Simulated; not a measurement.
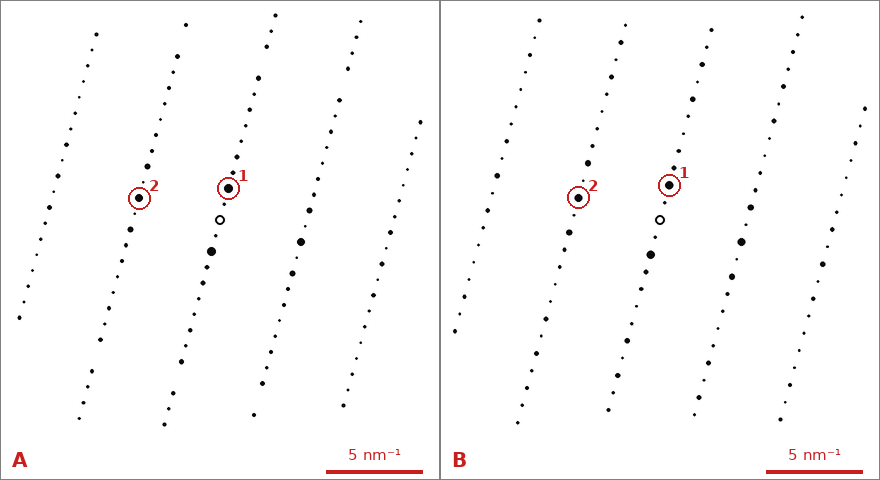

Kinematic electron diffraction patterns (300 kV, B = 0.5 Å², same scale) along [1-10] of the run's own cell, for the start and the end of one relaxation of Sn3Cl2 with DFT PBE, scalar-relativistic, plane waves, PAW. k mesh 12×12×4. The start is a generated model structure, and the relaxation ends in the nearest stationary point of its symmetry, not necessarily the ground state. Spot 1 is 0 0 -2 and spot 2 is 1 1 0 in both.

Start structure:

```
CELL_PARAMETERS angstrom
4.52569 0.00000 0.00000
-2.26285 3.91937 0.00000
0.00000 0.00000 10.65826
ATOMIC_POSITIONS crystal
Sn 0.00000 0.00000 0.00000
Sn 0.33333 0.66667 0.54727
Sn 0.66667 0.33333 0.45273
Cl 0.33333 0.66667 0.12541
Cl 0.66667 0.33333 0.87459
```

**Which pattern belongs to the start structure, and which to the relaxed one?**

B is the start: its cell gives d(1) = 5.329 Å, d(2) = 2.263 Å and an angle of 90.0°. A is the relaxed structure, with d(1) = 5.850 Å (+9.8 %), d(2) = 2.274 Å (+0.5 %) and 90.0°.

**Name reflections whose intensity changes strongly on relaxation.**

0 0 7 goes from 16 to 5.7 % of the strongest spot; 1 1 -7 goes from 9.6 to 3.4 % of the strongest spot.

**Summarise the relaxation behind the change.**

The volume changed by +10.8 % to 41.90 Å³ an atom; with the mean shift removed, the atoms moved by up to 0.14 Å relative to the cell; the space group stayed P-3m1 (No. 164); the free energy fell by 5 meV an atom. Relaxed cell: a = 4.547 Å, b = 4.547 Å, c = 11.699 Å, α = 90.00°, β = 90.00°, γ = 120.00°.

Cost: the PBE cell relaxation behind this (5 atoms in its input) needed 2.9 min of wall time on one thread of Arm Neoverse V2, with a peak memory of 0.65 GiB. The command was `dft run input.yaml --threads 1 --pin off --max-ram 2560MiB --backend cpu --events-out ev --progress --plain --runs-dir out`. The host was shared, and the program was a development build.
